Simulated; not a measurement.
Run report: SiNH7Cl2O, molecular dynamics (part 4 of 5)

The same run, continued: SiNH7Cl2O; UKS BHLYP/STO-3G. It belongs to a series of runs on one base structure; here: dynamics from the start.

Geometry of the input (Å):
```
Si -1.3007  -0.4470  -0.3322
H  -0.1740  -0.9153  1.0891
Cl -0.4101  -1.4591  -1.8490
Cl -2.6725  0.9369  -0.9869
H  -2.2749  -1.3921  0.2252
H  1.2236  0.6133  0.3596
N  0.1846  1.0700  -0.3513
H  0.7747  -0.7642  1.3016
O  1.8844  -0.1474  1.1467
H  0.4803  1.3009  -1.2913
H  -0.1478  1.9158  0.0917
H  2.4324  -0.7118  0.5968
```

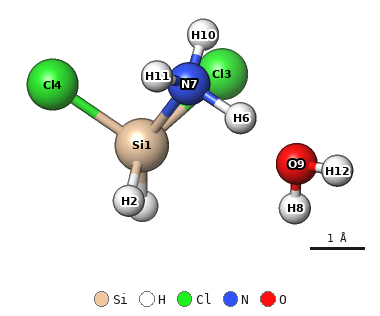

**Figure 1.** The geometry at step 93 of the log (ball-and-stick view, seen at a tilt; atoms are numbered from 1 in the order of the input).

Trajectory as extended XYZ, continued
```
12
Properties=species:S:1:pos:R:3:forces:R:3 step=69 time_fs=34.5 energy=-36160.03829 temperature=1153.5
Si   -1.2936   -0.3974   -0.0668    0.3034  -2.0514  -7.5056
H    -1.0808    0.1520    1.0646   -0.0883   1.4184   6.3503
Cl   -0.2860   -1.3979   -1.8758    0.2878   0.1919  -0.2247
Cl   -2.6580    0.9651   -1.0062   -0.7144  -0.8450   0.4197
H    -1.6227   -1.8143    0.0626   -1.1680   0.8901   1.3309
H     1.0588    0.6092    0.1552   -4.3200  -0.0195  -2.1099
N     0.0383    0.9041   -0.5092    5.0382  -1.3127   1.6259
H     1.4461   -1.1907    1.5089    1.1553   2.9861  -1.9712
O     1.6776   -0.3036    0.9472    1.3913  -1.7016   1.7324
H     0.2981    0.8666   -1.5108   -0.0514   0.2329  -0.2224
H    -0.2396    1.8500   -0.2551   -0.4384   1.1923   0.1032
H     2.6954   -0.1688    0.9372   -1.3954  -0.9815   0.4715
12
Properties=species:S:1:pos:R:3:forces:R:3 step=71 time_fs=35.5 energy=-36159.70313 temperature=903.1
Si   -1.3040   -0.3904   -0.0636    0.2827  -3.2601 -10.0466
H    -1.1101    0.1386    1.0250    0.2890   2.6331   8.7445
Cl   -0.2806   -1.3963   -1.8745    0.2987   0.1595  -0.3999
Cl   -2.6564    0.9641   -1.0040   -0.8822  -0.7263   0.3210
H    -1.5800   -1.8103    0.0466   -1.3642   0.6582   1.5086
H     1.0297    0.5826    0.1351   -3.8590   0.2247  -1.8203
N     0.0378    0.8966   -0.5131    4.9747  -1.9704   0.8351
H     1.4549   -1.1409    1.4832    0.6253   0.7335  -0.5384
O     1.6786   -0.3105    0.9431    4.2500   0.8357   0.3877
H     0.3113    0.8604   -1.5228   -0.3121   0.1862   0.3646
H    -0.2655    1.8250   -0.2661   -0.4266   1.8073   0.3098
H     2.7501   -0.1522    0.9666   -3.8762  -1.2815   0.3338
12
Properties=species:S:1:pos:R:3:forces:R:3 step=74 time_fs=37.0 energy=-36160.43516 temperature=1455.7
Si   -1.3195   -0.3819   -0.0650    1.2576  -1.6284  -6.2437
H    -1.1502    0.1620    1.1131   -0.1623   1.1013   4.7039
Cl   -0.2723   -1.3938   -1.8728    0.2404   0.1335  -0.5196
Cl   -2.6544    0.9622   -1.0005   -1.1074  -0.5121   0.1302
H    -1.5409   -1.7935    0.0497   -1.5356   0.2041   1.5456
H     0.9215    0.5471    0.0751   -1.2726   0.2995  -0.3683
N     0.0432    0.8831   -0.5180    2.2209  -0.5584  -0.2546
H     1.4761   -1.0648    1.4430   -0.7339  -4.3414   2.9292
O     1.6852   -0.3193    0.9370    5.7064   5.7680  -2.8511
H     0.3250    0.8540   -1.5336   -0.5037   0.0180   0.7390
H    -0.3105    1.8175   -0.2774    0.3123   0.7324   0.2021
H     2.7616   -0.1501    1.0160   -4.4222  -1.2165  -0.0126
12
Properties=species:S:1:pos:R:3:forces:R:3 step=76 time_fs=38.0 energy=-36160.87689 temperature=1790.9
Si   -1.3293   -0.3770   -0.0689    1.8159  -0.1243  -2.2982
H    -1.1779    0.1936    1.2353   -0.4112  -0.3660   0.6139
Cl   -0.2667   -1.3921   -1.8718    0.1350   0.1233  -0.4789
Cl   -2.6535    0.9608   -0.9980   -1.2570  -0.3494  -0.0165
H    -1.5330   -1.7792    0.0703   -1.5555  -0.0812   1.4306
H     0.8309    0.5267    0.0289    2.2324  -0.4164   1.8067
N     0.0490    0.8735   -0.5214   -1.8192   1.7086  -1.6847
H     1.4839   -1.0573    1.4453   -0.8779  -4.4552   3.1086
O     1.6936   -0.3214    0.9312    3.7095   5.3211  -2.9871
H     0.3284    0.8502   -1.5324   -0.4544  -0.1260   0.5382
H    -0.3378    1.8232   -0.2823    1.0246  -0.4807   0.0567
H     2.7173   -0.1633    1.0493   -2.5423  -0.7536  -0.0894
12
Properties=species:S:1:pos:R:3:forces:R:3 step=79 time_fs=39.5 energy=-36160.35885 temperature=1402.7
Si   -1.3428   -0.3697   -0.0759    2.1004   0.7097   1.1422
H    -1.2266    0.2328    1.4227   -0.3228  -1.3216  -2.9267
Cl   -0.2582   -1.3895   -1.8706   -0.1043   0.0618  -0.2784
Cl   -2.6528    0.9585   -0.9945   -1.5170  -0.0934  -0.2468
H    -1.5487   -1.7596    0.1261   -1.4362  -0.2620   1.0790
H     0.7457    0.4845   -0.0005    6.0331  -1.7307   4.3747
N     0.0544    0.8618   -0.5290   -6.2750   4.2168  -2.8936
H     1.4825   -1.1131    1.4953    0.1101   0.4794  -0.4276
O     1.7094   -0.3195    0.9195   -4.1861  -1.0862  -0.2656
H     0.3259    0.8419   -1.5228   -0.1800  -0.2819  -0.3010
H    -0.3592    1.8211   -0.2887    1.6066  -1.2985   0.0159
H     2.6197   -0.1938    1.0992    4.1712   0.6067   0.7277
12
Properties=species:S:1:pos:R:3:forces:R:3 step=81 time_fs=40.5 energy=-36160.02885 temperature=1150.8
Si   -1.3510   -0.3646   -0.0803    2.1392   0.6149   2.2003
H    -1.2631    0.2442    1.5171   -0.1542  -1.4202  -3.9102
Cl   -0.2526   -1.3878   -1.8698   -0.2794  -0.0398  -0.1127
Cl   -2.6528    0.9569   -0.9921   -1.7230   0.0738  -0.4009
H    -1.5766   -1.7494    0.1767   -1.2610  -0.1434   0.7296
H     0.7551    0.4382    0.0278    3.8000  -0.4112   2.4987
N     0.0531    0.8573   -0.5364   -4.0715   2.4986  -0.2801
H     1.4813   -1.1524    1.5291    0.3748   2.5829  -2.0997
O     1.7176   -0.3184    0.9113   -6.7837  -3.8436   0.8513
H     0.3217    0.8332   -1.5187    0.0267  -0.3086  -0.9085
H    -0.3550    1.8053   -0.2927    1.4617  -0.8006   0.1231
H     2.5932   -0.2090    1.1397    6.4706   1.1969   1.3091
12
Properties=species:S:1:pos:R:3:forces:R:3 step=83 time_fs=41.5 energy=-36160.08850 temperature=1189.4
Si   -1.3584   -0.3593   -0.0839    2.1605   0.2888   2.8295
H    -1.3011    0.2421    1.5744    0.0282  -1.3298  -4.3219
Cl   -0.2471   -1.3860   -1.8691   -0.4418  -0.1817   0.0446
Cl   -2.6533    0.9553   -0.9899   -1.9385   0.2351  -0.5505
H    -1.6165   -1.7405    0.2342   -1.0226   0.1247   0.2927
H     0.8005    0.3881    0.0798    0.8159   1.3360  -0.0931
N     0.0491    0.8545   -0.5440   -0.7446  -0.4149   2.4198
H     1.4834   -1.1678    1.5436    0.2505   3.1516  -2.6776
O     1.7220   -0.3195    0.9036   -3.2484  -4.3696   2.4166
H     0.3177    0.8216   -1.5230    0.0942  -0.2782  -1.0575
H    -0.3370    1.7823   -0.2955    0.9576   0.3783   0.3172
H     2.6247   -0.2132    1.1917    3.0888   1.0596   0.3801
12
Properties=species:S:1:pos:R:3:forces:R:3 step=86 time_fs=43.0 energy=-36159.94084 temperature=1080.7
Si   -1.3681   -0.3512   -0.0874    2.1064  -0.3654   3.4385
H    -1.3569    0.2158    1.5827    0.3150  -0.9927  -4.3404
Cl   -0.2390   -1.3835   -1.8681   -0.6365  -0.4179   0.2394
Cl   -2.6550    0.9531   -0.9869   -2.2317   0.4663  -0.7596
H    -1.6938   -1.7239    0.3241   -0.5985   0.5716  -0.4775
H     0.8790    0.3390    0.1522   -1.4658   2.3996  -2.0852
N     0.0425    0.8493   -0.5522    2.2217  -3.2633   3.3533
H     1.4898   -1.1370    1.5187   -0.3841   1.8509  -1.8585
O     1.7259   -0.3259    0.8950    3.3541  -2.7477   3.8566
H     0.3127    0.7995   -1.5465   -0.1391  -0.1388  -0.1621
H    -0.2948    1.7586   -0.2934    0.1762   2.0763   0.5460
H     2.7137   -0.2017    1.2713   -2.7178   0.5611  -1.7503
12
Properties=species:S:1:pos:R:3:forces:R:3 step=88 time_fs=44.0 energy=-36159.91211 temperature=1059.6
Si   -1.3737   -0.3459   -0.0883    1.9211  -0.8629   3.5993
H    -1.3908    0.1860    1.5364    0.5233  -0.6230  -3.9771
Cl   -0.2338   -1.3820   -1.8673   -0.7277  -0.5510   0.3424
Cl   -2.6569    0.9518   -0.9851   -2.3767   0.6103  -0.8864
H    -1.7531   -1.7067    0.3794   -0.3152   0.7433  -1.0075
H     0.9166    0.3337    0.1780   -2.0126   2.3657  -2.5131
N     0.0397    0.8433   -0.5548    2.8694  -3.2237   3.1528
H     1.4903   -1.0927    1.4789   -1.1386  -0.5401  -0.0574
O     1.7304   -0.3324    0.8921    5.6574  -0.0968   2.7113
H     0.3082    0.7829   -1.5655   -0.3300  -0.0254   0.6307
H    -0.2633    1.7649   -0.2858    0.1107   1.9355   0.3710
H     2.7483   -0.1867    1.3064   -4.1811   0.2680  -2.3659
12
Properties=species:S:1:pos:R:3:forces:R:3 step=90 time_fs=45.0 energy=-36160.13984 temperature=1236.7
Si   -1.3786   -0.3409   -0.0880    1.5987  -1.4612   3.2825
H    -1.4196    0.1503    1.4523    0.7434  -0.0658  -3.0942
Cl   -0.2289   -1.3806   -1.8664   -0.7939  -0.6369   0.4358
Cl   -2.6594    0.9506   -0.9836   -2.4581   0.7410  -1.0012
H    -1.8154   -1.6825    0.4251   -0.0683   0.7403  -1.4899
H     0.9352    0.3509    0.1799   -2.1320   1.9918  -2.5652
N     0.0389    0.8351   -0.5552    2.8886  -1.8044   3.1548
H     1.4798   -1.0540    1.4389   -2.0154  -3.3549   2.1447
O     1.7384   -0.3389    0.8907    6.5430   3.0987   0.4230
H     0.3005    0.7660   -1.5787   -0.4011   0.0528   1.1175
H    -0.2306    1.7892   -0.2749    0.3205   0.7041  -0.0751
H     2.7437   -0.1690    1.3193   -4.2255  -0.0055  -2.3328
12
Properties=species:S:1:pos:R:3:forces:R:3 step=93 time_fs=46.5 energy=-36160.91817 temperature=1823.5
Si   -1.3849   -0.3344   -0.0856    1.0531  -2.8148   0.7315
H    -1.4490    0.0983    1.2769    1.0090   1.3687   0.2092
Cl   -0.2218   -1.3788   -1.8648   -0.8804  -0.6578   0.5894
Cl   -2.6645    0.9492   -0.9819   -2.4404   0.9019  -1.1468
H    -1.9096   -1.6335    0.4659    0.1780   0.4140  -1.9867
H     0.9257    0.4104    0.1377   -1.6317   0.9627  -2.0338
N     0.0413    0.8210   -0.5517    2.3456   1.0746   3.2516
H     1.4284   -1.0556    1.4175   -1.3832  -2.6785   1.8823
O     1.7572   -0.3452    0.8889    2.7374   2.7310  -1.1346
H     0.2822    0.7417   -1.5786   -0.2395   0.0588   1.0164
H    -0.1754    1.8335   -0.2613    0.4593  -1.3365  -0.7044
H     2.6664   -0.1430    1.2997   -1.2070  -0.0242  -0.6742
12
Properties=species:S:1:pos:R:3:forces:R:3 step=95 time_fs=47.5 energy=-36160.73526 temperature=1679.9
Si   -1.3887   -0.3312   -0.0835    0.8647  -4.1418  -2.9319
H    -1.4569    0.0782    1.1581    1.0308   2.7956   4.1816
Cl   -0.2174   -1.3779   -1.8636   -0.9538  -0.6153   0.7122
Cl   -2.6687    0.9486   -0.9811   -2.3517   0.9818  -1.2267
H    -1.9706   -1.5954    0.4700    0.2491   0.0781  -2.0744
H     0.8993    0.4628    0.0847   -0.4982  -0.0677  -1.0201
N     0.0450    0.8122   -0.5466    1.3259   2.7751   2.7386
H     1.3765   -1.0907    1.4270    0.5193   0.3444  -0.0508
O     1.7722   -0.3472    0.8869   -3.8133  -0.8845  -1.8367
H     0.2669    0.7262   -1.5662   -0.0351   0.0042   0.4876
H    -0.1333    1.8500   -0.2598    0.2691  -1.9844  -0.8731
H     2.5967   -0.1257    1.2765    3.3930   0.7144   1.8938
12
Properties=species:S:1:pos:R:3:forces:R:3 step=98 time_fs=49.0 energy=-36159.79097 temperature=973.8
Si   -1.3938   -0.3293   -0.0827    0.7978  -5.2432  -6.7239
H    -1.4505    0.1016    1.0657    0.9422   4.0285   8.0856
Cl   -0.2113   -1.3768   -1.8614   -1.0768  -0.5378   0.8960
Cl   -2.6762    0.9482   -0.9805   -2.1681   1.0696  -1.3242
H    -2.0576   -1.5378    0.4394    0.2693  -0.3638  -1.7964
H     0.8584    0.5362   -0.0072    3.1526  -2.0485   1.7774
N     0.0517    0.8029   -0.5358   -1.9167   4.4222   0.2773
H     1.3123   -1.1321    1.4375    2.4804   2.7922  -1.3459
O     1.7895   -0.3517    0.8817   -7.8516  -3.7376  -2.4438
H     0.2437    0.7027   -1.5409    0.1853  -0.0817  -0.4848
H    -0.0666    1.8401   -0.2728   -0.3350  -1.4748  -0.7013
H     2.5613   -0.0845    1.2818    5.5206   1.1748   3.7841
12
Properties=species:S:1:pos:R:3:forces:R:3 step=100 time_fs=50.0 energy=-36160.31871 temperature=1367.5
Si   -1.3969   -0.3302   -0.0849    0.7491  -3.7774  -4.2859
H    -1.4349    0.1633    1.0946    0.9209   2.6739   5.5456
Cl   -0.2076   -1.3762   -1.8596   -1.1373  -0.5212   0.9810
Cl   -2.6820    0.9483   -0.9806   -2.0420   1.1141  -1.3664
H    -2.1124   -1.5032    0.3972    0.2592  -0.5673  -1.4084
H     0.8630    0.5636   -0.0517    4.7867  -2.8239   2.9230
N     0.0550    0.8003   -0.5281   -3.1795   3.8851  -1.2049
H     1.2965   -1.1293    1.4300    2.6117   2.7100  -1.0738
O     1.7955   -0.3573    0.8764   -3.3564  -2.0769  -0.5905
H     0.2302    0.6863   -1.5285    0.2012  -0.0827  -0.8579
H    -0.0253    1.8152   -0.2901   -0.7953  -0.1083  -0.3283
H     2.6015   -0.0438    1.3281    0.9816  -0.4255   1.6666
12
Properties=species:S:1:pos:R:3:forces:R:3 step=102 time_fs=51.0 energy=-36160.90623 temperature=1814.3
Si   -1.3997   -0.3323   -0.0885    0.8939  -1.3488  -0.4934
H    -1.4105    0.2501    1.1759    0.7279   0.4289   1.5541
Cl   -0.2042   -1.3758   -1.8576   -1.1753  -0.5486   1.0241
Cl   -2.6883    0.9487   -0.9810   -1.9245   1.1496  -1.3800
H    -2.1648   -1.4740    0.3415    0.2357  -0.7319  -0.9558
H     0.9111    0.5646   -0.0695    3.0200  -2.4728   2.1181
N     0.0561    0.8003   -0.5211   -1.1736   1.6562  -1.1967
H     1.3051   -1.1013    1.4126    1.8459   1.5852  -0.2083
O     1.7994   -0.3641    0.8707    1.1514   0.4125   0.7370
H     0.2186    0.6691   -1.5240    0.1465  -0.0059  -0.8002
H     0.0085    1.7895   -0.3105   -1.1024   1.6730   0.1406
H     2.6519   -0.0069    1.3903   -2.6455  -1.7975  -0.5394
12
Properties=species:S:1:pos:R:3:forces:R:3 step=105 time_fs=52.5 energy=-36160.60792 temperature=1593.9
Si   -1.4032   -0.3362   -0.0939    1.3323   1.3483   2.7053
H    -1.3621    0.3830    1.3184    0.2006  -1.9671  -2.0272
Cl   -0.1997   -1.3754   -1.8540   -1.1983  -0.6478   1.0271
Cl   -2.6987    0.9499   -0.9824   -1.7580   1.1895  -1.3345
H    -2.2391   -1.4436    0.2421    0.2481  -0.8583  -0.3482
H     1.0263    0.5250   -0.0627   -1.5570  -1.1402   0.3185
N     0.0572    0.8020   -0.5121    3.2126  -1.0231  -0.6725
H     1.3459   -1.0375    1.3873   -0.6731  -1.5288   1.9461
O     1.8071   -0.3733    0.8630    5.5787   4.0835   0.2851
H     0.2036    0.6437   -1.5300    0.0588   0.2339  -0.0735
H     0.0395    1.7838   -0.3377   -1.0880   2.6328   0.4959
H     2.6772    0.0153    1.4705   -4.3568  -2.3227  -2.3221
12
Properties=species:S:1:pos:R:3:forces:R:3 step=107 time_fs=53.5 energy=-36160.21025 temperature=1292.1
Si   -1.4051   -0.3384   -0.0965    1.4765   2.1689   3.3622
H    -1.3267    0.4511    1.3936   -0.1265  -2.7257  -2.9265
Cl   -0.1971   -1.3754   -1.8512   -1.1869  -0.7183   1.0045
Cl   -2.7063    0.9511   -0.9838   -1.6389   1.2112  -1.2662
H    -2.2856   -1.4334    0.1708    0.3694  -0.7814  -0.0511
H     1.0911    0.4831   -0.0519   -3.1996  -0.3865  -0.1651
N     0.0602    0.8025   -0.5067    4.4900  -0.6722  -0.6310
H     1.3689   -1.0083    1.3903   -1.9436  -2.7594   2.6756
O     1.8160   -0.3767    0.8581    6.4182   4.8469  -0.2242
H     0.1944    0.6292   -1.5360    0.0556   0.4149   0.4367
H     0.0471    1.8101   -0.3503   -0.9077   1.2750   0.3819
H     2.6439    0.0029    1.4986   -3.8066  -1.8735  -2.5970
12
Properties=species:S:1:pos:R:3:forces:R:3 step=110 time_fs=55.0 energy=-36160.12609 temperature=1217.7
Si   -1.4069   -0.3402   -0.0983    1.3090   2.4016   3.3947
H    -1.2765    0.5037    1.4535   -0.4998  -3.1785  -3.2927
Cl   -0.1938   -1.3758   -1.8466   -1.1301  -0.7706   0.9639
Cl   -2.7184    0.9535   -0.9865   -1.4177   1.2354  -1.1254
H    -2.3480   -1.4314    0.0637    0.7438  -0.4252   0.2873
H     1.1297    0.4152   -0.0388   -3.8281   0.5722  -0.3618
N     0.0705    0.8026   -0.4994    4.4598   0.9313  -0.5903
H     1.3709   -1.0091    1.4373   -1.0682  -0.8177   0.2869
O     1.8361   -0.3770    0.8507    1.9322   0.5687   0.1708
H     0.1819    0.6153   -1.5365    0.1663   0.5801   0.7098
H     0.0428    1.8664   -0.3630   -0.5455  -1.3820   0.1693
H     2.5328   -0.0452    1.4974   -0.1217   0.2847  -0.6123
12
Properties=species:S:1:pos:R:3:forces:R:3 step=112 time_fs=56.0 energy=-36159.88077 temperature=1034.2
Si   -1.4075   -0.3404   -0.0980    1.0358   2.1840   3.0942
H    -1.2486    0.5012    1.4544   -0.6868  -3.2426  -3.2340
Cl   -0.1920   -1.3763   -1.8432   -1.0735  -0.7534   0.9456
Cl   -2.7270    0.9556   -0.9887   -1.2333   1.2407  -1.0103
H    -2.3813   -1.4357   -0.0048    1.0379  -0.1223   0.4963
H     1.1105    0.3754   -0.0342   -3.4131   1.0967  -0.3469
N     0.0812    0.8034   -0.4951    3.5987   1.5185  -0.4942
H     1.3577   -1.0231    1.4762    0.0224   0.7800  -1.7676
O     1.8514   -0.3763    0.8458   -3.2260  -3.5074  -1.2555
H     0.1753    0.6127   -1.5288    0.3038   0.5662   0.5070
H     0.0330    1.8911   -0.3691   -0.2469  -2.3619   0.1660
H     2.4521   -0.0768    1.4868    3.8811   2.6015   2.8995
12
Properties=species:S:1:pos:R:3:forces:R:3 step=114 time_fs=57.0 energy=-36159.89194 temperature=1050.7
Si   -1.4078   -0.3398   -0.0967    0.7151   1.7930   2.5550
H    -1.2272    0.4678    1.4244   -0.8266  -3.1580  -2.9790
Cl   -0.1905   -1.3770   -1.8395   -1.0072  -0.6966   0.9408
Cl   -2.7360    0.9579   -0.9911   -1.0219   1.2326  -0.8774
H    -2.4046   -1.4411   -0.0685    1.2798   0.1467   0.7084
H     1.0589    0.3461   -0.0329   -2.3409   1.3985  -0.1684
N     0.0944    0.8052   -0.4911    2.1181   1.5987  -0.4824
H     1.3443   -1.0301    1.4988    0.6572   1.4425  -2.8083
O     1.8649   -0.3777    0.8401   -5.3247  -5.3651  -1.8642
H     0.1717    0.6155   -1.5163    0.4663   0.4460   0.0916
H     0.0208    1.8938   -0.3736    0.0655  -2.4881   0.2849
H     2.4069   -0.0843    1.5030    5.2192   3.6499   4.5989
12
Properties=species:S:1:pos:R:3:forces:R:3 step=117 time_fs=58.5 energy=-36160.87520 temperature=1792.5
Si   -1.4078   -0.3379   -0.0931    0.1854   0.8178   0.8742
H    -1.2101    0.3621    1.3281   -0.8626  -2.5610  -1.8431
Cl   -0.1887   -1.3784   -1.8336   -0.8965  -0.5684   0.9560
Cl   -2.7499    0.9621   -0.9952   -0.6796   1.1855  -0.6371
H    -2.4163   -1.4462   -0.1507    1.4297   0.3834   1.0055
H     0.9458    0.3263   -0.0321    0.7562   0.8670   0.7846
N     0.1164    0.8098   -0.4859   -1.3521   1.1813  -1.3131
H     1.3362   -1.0159    1.4832    0.6879   0.9898  -2.4005
O     1.8798   -0.3853    0.8303   -1.1408  -2.5756   2.9220
H     0.1752    0.6271   -1.4973    0.6907   0.1455  -0.5246
H     0.0045    1.8561   -0.3743    0.3834  -1.0300   0.6652
H     2.4206   -0.0365    1.5960    0.7981   1.1647  -0.4889
```

The BHLYP/STO-3G dynamics run behind this (12 atoms in its input) took 9.9 min of wall time on one thread of Arm Neoverse V2, with a peak memory of 0.17 GiB. Command: `dft run input.yaml --threads 1 --pin off --max-ram 2048MiB --backend cpu --events-out ev --progress --plain --runs-dir out`. The host was shared, and the program was a development build.
